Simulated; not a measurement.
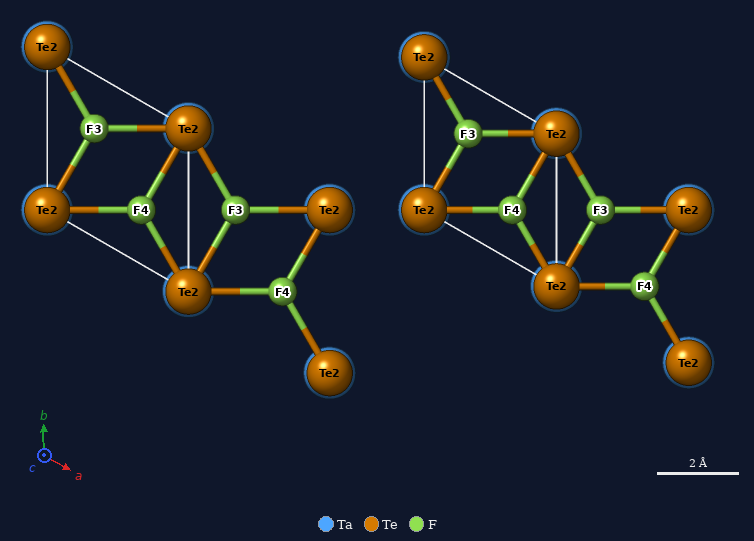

Two geometries of a crystal of TaTeF₂ (a generated structure, set up in P6/mmm) (coarse preliminary run), drawn at one scale. One is the start of a relaxation, the other its converged end. Style: ball-and-stick. Shown: the cell of the calculation, repeated 2 × 1 × 1 with one cell outlined, along the c axis.

Theory: DFT PBE, scalar-relativistic, plane waves, PAW. Settings: plane-wave cutoff 420 eV; k-point mesh 6 × 6 × 4; occupations gaussian; smearing width 0.1 eV; collinear spin; cell and atoms relaxed; force threshold 0.04 eV/Å; at most 70 steps.

Which geometry has the lower energy?

The left one is the relaxed one. Over 3 accepted moves (5 points after the start) the energy falls by 112 meV per atom. All forces vanish by symmetry, so only the cell relaxes. The pressure goes from 7.56 to 0.38 GPa. At 2 points the geometry stayed and the basis and grid were re-selected for the new cell (energy shift of 7.7 meV per atom at most each time). The atoms keep their places relative to the cell (all moves are under 0.005 Å). The volume changes by +8.3 %, with a = b 3.808 → 4.067 Å (+6.8 %), c 5.830 → 5.537 Å (−5.0 %). Near-neighbour distances that change, for instance: F–Te 2.199 → 2.348 Å, Ta–Te 2.915 → 2.768 Å. The space group stays P6/mmm (No. 191). The run took 34 s on 1 thread of Arm Neoverse V2 (shared host), peak memory 0.41 GiB.
